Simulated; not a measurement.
# Al₃Ga₅As₈: an alloy's bands

An alloy of AlAs and GaAs with 62.5 % of GaAs (Al₃Ga₅As₈, 16 atoms in one periodic arrangement; its atoms are relaxed, its cell lies between those of the end members). It has the zinc-blende structure. The map gives the weight that the alloy's states hold at each wave vector k of the two-atom cell. For this picture levels are drawn 160 meV wide (full width at half height); dark means much weight. Calculated with the LDA functional (a plane-wave cutoff of 420 eV and 4 × 4 × 4 k-points). Zero is the highest filled state on the path.

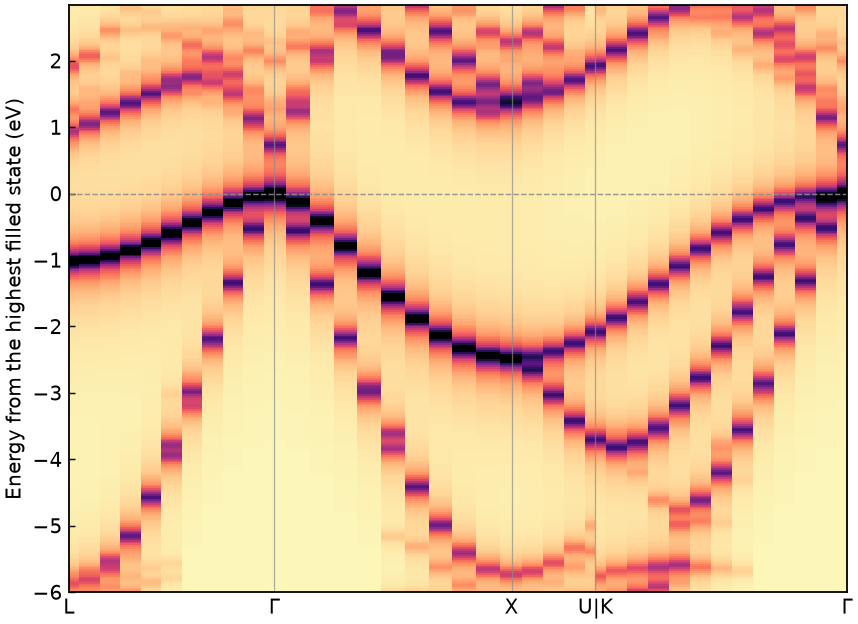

The table counts levels that hold over a fifth of a state; what lies within 0.08 eV is counted together and can hold more than one state. Of the labelled points, Γ has the lowest empty level, at 0.73 eV.

```
point  highest filled level (eV)  small-cell states held  lowest empty level (eV)  small-cell states held 
    L                      −0.99                    1.99                     0.94                     0.49
    Γ                       0.00                    2.92                     0.73                     0.81
    X                      −2.46                    2.00                     1.36                     0.98
    U                      −2.08                    0.99                     1.92                     0.93
    K                      −2.08                    0.99                     1.93                     0.93
```

Semilocal gaps are too small as a rule, and one small cell can't show the smooth broadening of a true random alloy. Spin–orbit coupling is left out.

Cost of the run (SCF, states at listed k-points and DOS, LDA, Al3Ga5As8, 16 atoms, k-mesh 4×4×4, cutoff 420 eV): 43 s of wall time on 4 threads of Intel Xeon Platinum 8375C at 2.90GHz (Ice Lake), shared host.
